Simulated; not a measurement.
# Run report: AlSi2NH10O, molecular dynamics (part 1 of 5)

AlSi2NH10O, computed with RKS PBE/6-31G*.

It belongs to a series of runs on one base structure; here: dynamics from the highest image of the converged band. Figures and captions count atoms from 1; the log counts them from 0 in places.

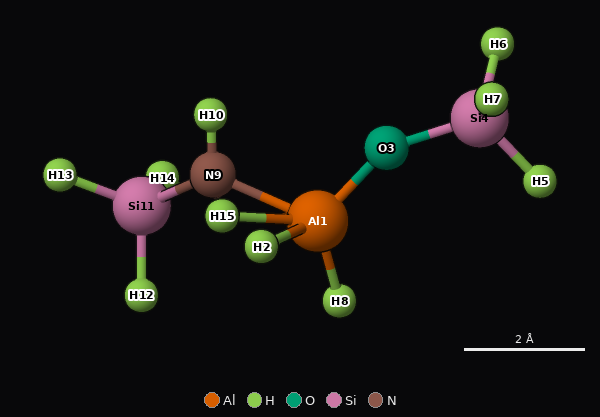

Figure 1. The structure as given in the input (ball-and-stick view, seen at a tilt; atoms are numbered from 1 in the order of the input). Sticks mark near contacts.

## The input
```yaml
crystal:
  periodic: [false, false, false]
  atoms:
    - { symbol: Al, position_ang: [0.072527, 0.37912, -0.465362] }
    - { symbol: H, position_ang: [-0.719739, 0.037278, 1.132856] }
    - { symbol: O, position_ang: [1.612589, -0.398893, -0.499571] }
    - { symbol: Si, position_ang: [2.624236, -1.592755, -1.036111] }
    - { symbol: H, position_ang: [2.023447, -2.37421, -2.173504] }
    - { symbol: H, position_ang: [3.917103, -0.995508, -1.515432] }
    - { symbol: H, position_ang: [2.940351, -2.557984, 0.072012] }
    - { symbol: H, position_ang: [-1.008469, 0.248606, -1.6277] }
    - { symbol: "N", position_ang: [0.172758, 2.080674, 0.458108] }
    - { symbol: H, position_ang: [1.082333, 2.227085, 0.915776] }
    - { symbol: Si, position_ang: [-0.696896, 3.571232, 0.052584] }
    - { symbol: H, position_ang: [-2.093409, 3.172902, -0.308656] }
    - { symbol: H, position_ang: [-0.724845, 4.501747, 1.22922] }
    - { symbol: H, position_ang: [-0.081601, 4.296834, -1.109844] }
    - { symbol: H, position_ang: [-0.458687, 1.037269, 1.150725] }
basis:
  gaussian: { orbitals: "6-31G*" }
hamiltonian:
  xc: pbe
md:
  timestep: 0.5
  n_steps: 200
  ensemble: nve
  temperature: 300.0
  initial_velocities: maxwell_boltzmann
  seed: 3847
```

Launched with:
```bash
dft run input.yaml --threads 2 --pin off --max-ram 3072MiB --backend cpu --events-out ev --progress --plain --runs-dir out
```

## What the program printed
```
Engine: dft, aarch64-unknown-linux-gnu
Functional definition: PBE
  parameter kappa = 0.804
  parameter beta = 0.06672455060314922
  exchange = pbe_x(kappa = kappa, mu = beta*pi^2/3)
  correlation = pbe_c(beta = beta)
1387 factors; their error is unknown
mean field evaluation 1: about -26022.2291 eV, gradient 8.5e1 eV
mean field evaluation 2: about -25942.8753 eV, gradient 2.0e2 eV
mean field evaluation 4: about -26034.7245 eV, gradient 2.5e1 eV
mean field evaluation 8: about -26035.9394 eV, gradient 1.9e-1 eV
mean field evaluation 16: about -26035.8487 eV, gradient 6.1e-5 eV
mean field -26035.84869599 eV, -956.7997918454 hartree, gradient 6.1e-5 eV, S^2 0.000000; 0 other end points of the search recorded, 0 dependent functions left out
the calculation of the forces begins
reference -26035.84875347 eV, -956.7997939580 hartree; 33, 33 occupied and 74, 74 virtual orbitals, 1387 factors
md step     0: t =     0.00 fs  T =   300.0 K  F+E_penalty+E_count = -26035.84869599 eV  E_kin = 0.504114 eV  conserved = -26035.34458199 eV  (26 SCF iters)
these checks for a lower state are left out or cut short: starts, cluster_reference, orbital_swaps, neighbouring_geometries, increment
1387 factors; their error is unknown
mean field -26035.84373889 eV, -956.7996096753 hartree, gradient 1.7e-5 eV, S^2 0.000000; 0 other end points of the search recorded, 0 dependent functions left out
the calculation of the forces begins
reference -26035.84379644 eV, -956.7996117904 hartree; 33, 33 occupied and 74, 74 virtual orbitals, 1387 factors
md step     1: t =     0.50 fs  T =   297.1 K  F+E_penalty+E_count = -26035.84373889 eV  E_kin = 0.499174 eV  conserved = -26035.34456535 eV  (29 SCF iters)
[... from here on the SCF iterations and repeated set-up lines of each step are left out, up to the last step ...]
md step     2: t =     1.00 fs  T =   288.6 K  F+E_penalty+E_count = -26035.82935630 eV  E_kin = 0.484884 eV  conserved = -26035.34447183 eV  (30 SCF iters)
md step     3: t =     1.50 fs  T =   275.4 K  F+E_penalty+E_count = -26035.80710566 eV  E_kin = 0.462793 eV  conserved = -26035.34431282 eV  (29 SCF iters)
md step     4: t =     2.00 fs  T =   259.1 K  F+E_penalty+E_count = -26035.77955660 eV  E_kin = 0.435441 eV  conserved = -26035.34411600 eV  (30 SCF iters)
md step     5: t =     2.50 fs  T =   241.6 K  F+E_penalty+E_count = -26035.74985138 eV  E_kin = 0.405932 eV  conserved = -26035.34391975 eV  (30 SCF iters)
md step     6: t =     3.00 fs  T =   224.6 K  F+E_penalty+E_count = -26035.72110047 eV  E_kin = 0.377336 eV  conserved = -26035.34376440 eV  (29 SCF iters)
md step     7: t =     3.50 fs  T =   209.5 K  F+E_penalty+E_count = -26035.69576329 eV  E_kin = 0.352084 eV  conserved = -26035.34367883 eV  (30 SCF iters)
md step     8: t =     4.00 fs  T =   197.3 K  F+E_penalty+E_count = -26035.67520096 eV  E_kin = 0.331528 eV  conserved = -26035.34367305 eV  (30 SCF iters)
md step     9: t =     4.50 fs  T =   187.9 K  F+E_penalty+E_count = -26035.65952961 eV  E_kin = 0.315795 eV  conserved = -26035.34373426 eV  (30 SCF iters)
md step    10: t =     5.00 fs  T =   180.9 K  F+E_penalty+E_count = -26035.64781094 eV  E_kin = 0.303977 eV  conserved = -26035.34383389 eV  (30 SCF iters)
md step    11: t =     5.50 fs  T =   175.3 K  F+E_penalty+E_count = -26035.63848654 eV  E_kin = 0.294549 eV  conserved = -26035.34393765 eV  (30 SCF iters)
md step    12: t =     6.00 fs  T =   170.1 K  F+E_penalty+E_count = -26035.62989903 eV  E_kin = 0.285881 eV  conserved = -26035.34401771 eV  (30 SCF iters)
md step    13: t =     6.50 fs  T =   164.7 K  F+E_penalty+E_count = -26035.62073434 eV  E_kin = 0.276677 eV  conserved = -26035.34405703 eV  (30 SCF iters)
md step    14: t =     7.00 fs  T =   158.4 K  F+E_penalty+E_count = -26035.61029387 eV  E_kin = 0.266242 eV  conserved = -26035.34405175 eV  (30 SCF iters)
md step    15: t =     7.50 fs  T =   151.5 K  F+E_penalty+E_count = -26035.59857258 eV  E_kin = 0.254565 eV  conserved = -26035.34400714 eV  (29 SCF iters)
md step    16: t =     8.00 fs  T =   144.2 K  F+E_penalty+E_count = -26035.58618960 eV  E_kin = 0.242256 eV  conserved = -26035.34393345 eV  (29 SCF iters)
md step    17: t =     8.50 fs  T =   137.1 K  F+E_penalty+E_count = -26035.57423753 eV  E_kin = 0.230395 eV  conserved = -26035.34384244 eV  (28 SCF iters)
md step    18: t =     9.00 fs  T =   131.1 K  F+E_penalty+E_count = -26035.56410825 eV  E_kin = 0.220364 eV  conserved = -26035.34374393 eV  (29 SCF iters)
md step    19: t =     9.50 fs  T =   127.2 K  F+E_penalty+E_count = -26035.55733379 eV  E_kin = 0.213687 eV  conserved = -26035.34364633 eV  (29 SCF iters)
md step    20: t =    10.00 fs  T =   126.1 K  F+E_penalty+E_count = -26035.55544616 eV  E_kin = 0.211888 eV  conserved = -26035.34355855 eV  (29 SCF iters)
md step    21: t =    10.50 fs  T =   128.8 K  F+E_penalty+E_count = -26035.55983971 eV  E_kin = 0.216350 eV  conserved = -26035.34348939 eV  (29 SCF iters)
md step    22: t =    11.00 fs  T =   135.8 K  F+E_penalty+E_count = -26035.57162356 eV  E_kin = 0.228174 eV  conserved = -26035.34344917 eV  (29 SCF iters)
md step    23: t =    11.50 fs  T =   147.6 K  F+E_penalty+E_count = -26035.59145378 eV  E_kin = 0.248005 eV  conserved = -26035.34344876 eV  (29 SCF iters)
md step    24: t =    12.00 fs  T =   164.2 K  F+E_penalty+E_count = -26035.61936407 eV  E_kin = 0.275867 eV  conserved = -26035.34349705 eV  (29 SCF iters)
md step    25: t =    12.50 fs  T =   185.1 K  F+E_penalty+E_count = -26035.65463498 eV  E_kin = 0.311038 eV  conserved = -26035.34359707 eV  (29 SCF iters)
md step    26: t =    13.00 fs  T =   209.5 K  F+E_penalty+E_count = -26035.69575646 eV  E_kin = 0.352013 eV  conserved = -26035.34374359 eV  (29 SCF iters)
md step    27: t =    13.50 fs  T =   236.0 K  F+E_penalty+E_count = -26035.74052732 eV  E_kin = 0.396607 eV  conserved = -26035.34392025 eV  (29 SCF iters)
md step    28: t =    14.00 fs  T =   263.2 K  F+E_penalty+E_count = -26035.78632183 eV  E_kin = 0.442221 eV  conserved = -26035.34410104 eV  (28 SCF iters)
md step    29: t =    14.50 fs  T =   289.4 K  F+E_penalty+E_count = -26035.83050900 eV  E_kin = 0.486257 eV  conserved = -26035.34425157 eV  (29 SCF iters)
md step    30: t =    15.00 fs  T =   313.4 K  F+E_penalty+E_count = -26035.87097280 eV  E_kin = 0.526633 eV  conserved = -26035.34433934 eV  (29 SCF iters)
md step    31: t =    15.50 fs  T =   334.6 K  F+E_penalty+E_count = -26035.90659153 eV  E_kin = 0.562245 eV  conserved = -26035.34434611 eV  (29 SCF iters)
md step    32: t =    16.00 fs  T =   353.0 K  F+E_penalty+E_count = -26035.93747768 eV  E_kin = 0.593196 eV  conserved = -26035.34428165 eV  (29 SCF iters)
md step    33: t =    16.50 fs  T =   369.3 K  F+E_penalty+E_count = -26035.96479189 eV  E_kin = 0.620608 eV  conserved = -26035.34418432 eV  (29 SCF iters)
md step    34: t =    17.00 fs  T =   384.5 K  F+E_penalty+E_count = -26035.99013977 eV  E_kin = 0.646038 eV  conserved = -26035.34410190 eV  (29 SCF iters)
md step    35: t =    17.50 fs  T =   399.2 K  F+E_penalty+E_count = -26036.01484911 eV  E_kin = 0.670787 eV  conserved = -26035.34406234 eV  (28 SCF iters)
md step    36: t =    18.00 fs  T =   413.9 K  F+E_penalty+E_count = -26036.03955417 eV  E_kin = 0.695495 eV  conserved = -26035.34405942 eV  (28 SCF iters)
md step    37: t =    18.50 fs  T =   428.6 K  F+E_penalty+E_count = -26036.06428793 eV  E_kin = 0.720221 eV  conserved = -26035.34406726 eV  (26 SCF iters)
md step    38: t =    19.00 fs  T =   443.2 K  F+E_penalty+E_count = -26036.08888154 eV  E_kin = 0.744816 eV  conserved = -26035.34406536 eV  (29 SCF iters)
md step    39: t =    19.50 fs  T =   457.8 K  F+E_penalty+E_count = -26036.11329518 eV  E_kin = 0.769243 eV  conserved = -26035.34405212 eV  (29 SCF iters)
md step    40: t =    20.00 fs  T =   472.3 K  F+E_penalty+E_count = -26036.13766293 eV  E_kin = 0.793622 eV  conserved = -26035.34404126 eV  (28 SCF iters)
md step    41: t =    20.50 fs  T =   486.8 K  F+E_penalty+E_count = -26036.16209220 eV  E_kin = 0.818041 eV  conserved = -26035.34405085 eV  (28 SCF iters)
md step    42: t =    21.00 fs  T =   501.2 K  F+E_penalty+E_count = -26036.18637966 eV  E_kin = 0.842285 eV  conserved = -26035.34409469 eV  (28 SCF iters)
md step    43: t =    21.50 fs  T =   515.1 K  F+E_penalty+E_count = -26036.20978214 eV  E_kin = 0.865603 eV  conserved = -26035.34417869 eV  (29 SCF iters)
md step    44: t =    22.00 fs  T =   527.6 K  F+E_penalty+E_count = -26036.23092781 eV  E_kin = 0.886632 eV  conserved = -26035.34429573 eV  (29 SCF iters)
md step    45: t =    22.50 fs  T =   537.7 K  F+E_penalty+E_count = -26036.24795596 eV  E_kin = 0.903539 eV  conserved = -26035.34441721 eV  (29 SCF iters)
md step    46: t =    23.00 fs  T =   544.2 K  F+E_penalty+E_count = -26036.25899174 eV  E_kin = 0.914500 eV  conserved = -26035.34449149 eV  (29 SCF iters)
md step    47: t =    23.50 fs  T =   546.6 K  F+E_penalty+E_count = -26036.26297112 eV  E_kin = 0.918514 eV  conserved = -26035.34445679 eV  (29 SCF iters)
md step    48: t =    24.00 fs  T =   545.3 K  F+E_penalty+E_count = -26036.26057258 eV  E_kin = 0.916292 eV  conserved = -26035.34428048 eV  (29 SCF iters)
md step    49: t =    24.50 fs  T =   541.9 K  F+E_penalty+E_count = -26036.25464379 eV  E_kin = 0.910637 eV  conserved = -26035.34400721 eV  (30 SCF iters)
md step    50: t =    25.00 fs  T =   539.0 K  F+E_penalty+E_count = -26036.24944949 eV  E_kin = 0.905689 eV  conserved = -26035.34376090 eV  (30 SCF iters)
md step    51: t =    25.50 fs  T =   538.6 K  F+E_penalty+E_count = -26036.24878247 eV  E_kin = 0.905119 eV  conserved = -26035.34366367 eV  (30 SCF iters)
md step    52: t =    26.00 fs  T =   541.8 K  F+E_penalty+E_count = -26036.25414994 eV  E_kin = 0.910416 eV  conserved = -26035.34373362 eV  (30 SCF iters)
md step    53: t =    26.50 fs  T =   547.9 K  F+E_penalty+E_count = -26036.26450571 eV  E_kin = 0.920633 eV  conserved = -26035.34387320 eV  (31 SCF iters)
md step    54: t =    27.00 fs  T =   555.7 K  F+E_penalty+E_count = -26036.27768247 eV  E_kin = 0.933717 eV  conserved = -26035.34396535 eV  (29 SCF iters)
md step    55: t =    27.50 fs  T =   564.3 K  F+E_penalty+E_count = -26036.29216720 eV  E_kin = 0.948204 eV  conserved = -26035.34396281 eV  (26 SCF iters)
md step    56: t =    28.00 fs  T =   573.7 K  F+E_penalty+E_count = -26036.30786995 eV  E_kin = 0.963969 eV  conserved = -26035.34390106 eV  (30 SCF iters)
md step    57: t =    28.50 fs  T =   584.3 K  F+E_penalty+E_count = -26036.32564658 eV  E_kin = 0.981797 eV  conserved = -26035.34384953 eV  (29 SCF iters)
md step    58: t =    29.00 fs  T =   596.5 K  F+E_penalty+E_count = -26036.34622556 eV  E_kin = 1.002355 eV  conserved = -26035.34387028 eV  (29 SCF iters)
md step    59: t =    29.50 fs  T =   610.1 K  F+E_penalty+E_count = -26036.36923939 eV  E_kin = 1.025249 eV  conserved = -26035.34399037 eV  (29 SCF iters)
md step    60: t =    30.00 fs  T =   624.0 K  F+E_penalty+E_count = -26036.39278832 eV  E_kin = 1.048593 eV  conserved = -26035.34419553 eV  (29 SCF iters)
md step    61: t =    30.50 fs  T =   636.3 K  F+E_penalty+E_count = -26036.41368139 eV  E_kin = 1.069253 eV  conserved = -26035.34442797 eV  (29 SCF iters)
md step    62: t =    31.00 fs  T =   645.0 K  F+E_penalty+E_count = -26036.42836827 eV  E_kin = 1.083772 eV  conserved = -26035.34459632 eV  (30 SCF iters)
md step    63: t =    31.50 fs  T =   648.5 K  F+E_penalty+E_count = -26036.43437552 eV  E_kin = 1.089767 eV  conserved = -26035.34460850 eV  (30 SCF iters)
md step    64: t =    32.00 fs  T =   647.0 K  F+E_penalty+E_count = -26036.43168928 eV  E_kin = 1.087256 eV  conserved = -26035.34443358 eV  (28 SCF iters)
md step    65: t =    32.50 fs  T =   642.1 K  F+E_penalty+E_count = -26036.42314001 eV  E_kin = 1.078986 eV  conserved = -26035.34415412 eV  (28 SCF iters)
md step    66: t =    33.00 fs  T =   636.3 K  F+E_penalty+E_count = -26036.41308076 eV  E_kin = 1.069147 eV  conserved = -26035.34393409 eV  (29 SCF iters)
md step    67: t =    33.50 fs  T =   631.4 K  F+E_penalty+E_count = -26036.40492126 eV  E_kin = 1.061030 eV  conserved = -26035.34389079 eV  (29 SCF iters)
md step    68: t =    34.00 fs  T =   628.1 K  F+E_penalty+E_count = -26036.39939376 eV  E_kin = 1.055399 eV  conserved = -26035.34399469 eV  (29 SCF iters)
md step    69: t =    34.50 fs  T =   625.4 K  F+E_penalty+E_count = -26036.39496557 eV  E_kin = 1.050848 eV  conserved = -26035.34411724 eV  (30 SCF iters)
md step    70: t =    35.00 fs  T =   622.2 K  F+E_penalty+E_count = -26036.38973947 eV  E_kin = 1.045580 eV  conserved = -26035.34415940 eV  (30 SCF iters)
md step    71: t =    35.50 fs  T =   618.2 K  F+E_penalty+E_count = -26036.38298921 eV  E_kin = 1.038873 eV  conserved = -26035.34411610 eV  (30 SCF iters)
md step    72: t =    36.00 fs  T =   613.7 K  F+E_penalty+E_count = -26036.37530621 eV  E_kin = 1.031259 eV  conserved = -26035.34404710 eV  (29 SCF iters)
md step    73: t =    36.50 fs  T =   609.2 K  F+E_penalty+E_count = -26036.36771618 eV  E_kin = 1.023697 eV  conserved = -26035.34401869 eV  (27 SCF iters)
md step    74: t =    37.00 fs  T =   605.0 K  F+E_penalty+E_count = -26036.36063612 eV  E_kin = 1.016568 eV  conserved = -26035.34406781 eV  (29 SCF iters)
md step    75: t =    37.50 fs  T =   600.5 K  F+E_penalty+E_count = -26036.35326726 eV  E_kin = 1.009076 eV  conserved = -26035.34419135 eV  (30 SCF iters)
md step    76: t =    38.00 fs  T =   594.7 K  F+E_penalty+E_count = -26036.34363511 eV  E_kin = 0.999288 eV  conserved = -26035.34434677 eV  (29 SCF iters)
md step    77: t =    38.50 fs  T =   586.1 K  F+E_penalty+E_count = -26036.32928781 eV  E_kin = 0.984831 eV  conserved = -26035.34445722 eV  (30 SCF iters)
md step    78: t =    39.00 fs  T =   573.7 K  F+E_penalty+E_count = -26036.30853536 eV  E_kin = 0.964101 eV  conserved = -26035.34443414 eV  (30 SCF iters)
md step    79: t =    39.50 fs  T =   558.0 K  F+E_penalty+E_count = -26036.28181684 eV  E_kin = 0.937586 eV  conserved = -26035.34423073 eV  (30 SCF iters)
md step    80: t =    40.00 fs  T =   540.6 K  F+E_penalty+E_count = -26036.25234869 eV  E_kin = 0.908443 eV  conserved = -26035.34390553 eV  (30 SCF iters)
md step    81: t =    40.50 fs  T =   524.6 K  F+E_penalty+E_count = -26036.22515764 eV  E_kin = 0.881537 eV  conserved = -26035.34362018 eV  (30 SCF iters)
md step    82: t =    41.00 fs  T =   512.4 K  F+E_penalty+E_count = -26036.20461747 eV  E_kin = 0.861090 eV  conserved = -26035.34352777 eV  (30 SCF iters)
md step    83: t =    41.50 fs  T =   505.0 K  F+E_penalty+E_count = -26036.19218522 eV  E_kin = 0.848549 eV  conserved = -26035.34363580 eV  (30 SCF iters)
md step    84: t =    42.00 fs  T =   501.4 K  F+E_penalty+E_count = -26036.18627312 eV  E_kin = 0.842465 eV  conserved = -26035.34380830 eV  (30 SCF iters)
md step    85: t =    42.50 fs  T =   500.1 K  F+E_penalty+E_count = -26036.18424127 eV  E_kin = 0.840341 eV  conserved = -26035.34390052 eV  (29 SCF iters)
md step    86: t =    43.00 fs  T =   500.3 K  F+E_penalty+E_count = -26036.18459103 eV  E_kin = 0.840723 eV  conserved = -26035.34386826 eV  (30 SCF iters)
md step    87: t =    43.50 fs  T =   502.2 K  F+E_penalty+E_count = -26036.18770804 eV  E_kin = 0.843941 eV  conserved = -26035.34376697 eV  (30 SCF iters)
md step    88: t =    44.00 fs  T =   506.7 K  F+E_penalty+E_count = -26036.19508013 eV  E_kin = 0.851393 eV  conserved = -26035.34368738 eV  (30 SCF iters)
md step    89: t =    44.50 fs  T =   514.3 K  F+E_penalty+E_count = -26036.20790643 eV  E_kin = 0.864206 eV  conserved = -26035.34370074 eV  (30 SCF iters)
md step    90: t =    45.00 fs  T =   525.0 K  F+E_penalty+E_count = -26036.22596647 eV  E_kin = 0.882133 eV  conserved = -26035.34383333 eV  (30 SCF iters)
md step    91: t =    45.50 fs  T =   537.5 K  F+E_penalty+E_count = -26036.24719718 eV  E_kin = 0.903139 eV  conserved = -26035.34405859 eV  (30 SCF iters)
md step    92: t =    46.00 fs  T =   549.8 K  F+E_penalty+E_count = -26036.26811980 eV  E_kin = 0.923819 eV  conserved = -26035.34430083 eV  (27 SCF iters)
md step    93: t =    46.50 fs  T =   559.8 K  F+E_penalty+E_count = -26036.28505700 eV  E_kin = 0.940604 eV  conserved = -26035.34445284 eV  (30 SCF iters)
md step    94: t =    47.00 fs  T =   566.2 K  F+E_penalty+E_count = -26036.29579945 eV  E_kin = 0.951373 eV  conserved = -26035.34442627 eV  (30 SCF iters)
md step    95: t =    47.50 fs  T =   569.3 K  F+E_penalty+E_count = -26036.30091173 eV  E_kin = 0.956689 eV  conserved = -26035.34422293 eV  (30 SCF iters)
md step    96: t =    48.00 fs  T =   571.1 K  F+E_penalty+E_count = -26036.30361789 eV  E_kin = 0.959652 eV  conserved = -26035.34396635 eV  (30 SCF iters)
md step    97: t =    48.50 fs  T =   573.7 K  F+E_penalty+E_count = -26036.30788925 eV  E_kin = 0.964065 eV  conserved = -26035.34382389 eV  (30 SCF iters)
md step    98: t =    49.00 fs  T =   578.5 K  F+E_penalty+E_count = -26036.31595782 eV  E_kin = 0.972097 eV  conserved = -26035.34386095 eV  (30 SCF iters)
md step    99: t =    49.50 fs  T =   585.2 K  F+E_penalty+E_count = -26036.32733730 eV  E_kin = 0.983345 eV  conserved = -26035.34399245 eV  (30 SCF iters)
md step   100: t =    50.00 fs  T =   592.7 K  F+E_penalty+E_count = -26036.34004416 eV  E_kin = 0.995957 eV  conserved = -26035.34408724 eV  (30 SCF iters)
md step   101: t =    50.50 fs  T =   600.1 K  F+E_penalty+E_count = -26036.35255529 eV  E_kin = 1.008465 eV  conserved = -26035.34408987 eV  (30 SCF iters)
md step   102: t =    51.00 fs  T =   607.4 K  F+E_penalty+E_count = -26036.36471288 eV  E_kin = 1.020674 eV  conserved = -26035.34403864 eV  (30 SCF iters)
md step   103: t =    51.50 fs  T =   614.9 K  F+E_penalty+E_count = -26036.37720959 eV  E_kin = 1.033201 eV  conserved = -26035.34400820 eV  (30 SCF iters)
md step   104: t =    52.00 fs  T =   622.7 K  F+E_penalty+E_count = -26036.39045771 eV  E_kin = 1.046406 eV  conserved = -26035.34405208 eV  (30 SCF iters)
md step   105: t =    52.50 fs  T =   630.5 K  F+E_penalty+E_count = -26036.40372118 eV  E_kin = 1.059539 eV  conserved = -26035.34418241 eV  (29 SCF iters)
md step   106: t =    53.00 fs  T =   637.1 K  F+E_penalty+E_count = -26036.41490318 eV  E_kin = 1.070535 eV  conserved = -26035.34436865 eV  (29 SCF iters)
md step   107: t =    53.50 fs  T =   640.6 K  F+E_penalty+E_count = -26036.42102964 eV  E_kin = 1.076485 eV  conserved = -26035.34454494 eV  (29 SCF iters)
md step   108: t =    54.00 fs  T =   639.6 K  F+E_penalty+E_count = -26036.41931737 eV  E_kin = 1.074694 eV  conserved = -26035.34462319 eV  (30 SCF iters)
md step   109: t =    54.50 fs  T =   633.2 K  F+E_penalty+E_count = -26036.40857317 eV  E_kin = 1.064045 eV  conserved = -26035.34452820 eV  (30 SCF iters)
md step   110: t =    55.00 fs  T =   622.5 K  F+E_penalty+E_count = -26036.39032512 eV  E_kin = 1.046066 eV  conserved = -26035.34425912 eV  (30 SCF iters)
md step   111: t =    55.50 fs  T =   609.9 K  F+E_penalty+E_count = -26036.36875681 eV  E_kin = 1.024826 eV  conserved = -26035.34393097 eV  (27 SCF iters)
```

Time and hardware: the PBE/6-31G* dynamics run behind this (15 atoms in its input) took 9.8 min of wall time on 2 threads of Arm Neoverse V1, with a peak memory of 0.17 GiB. The host was shared, so the time is rough. The program was a development build.
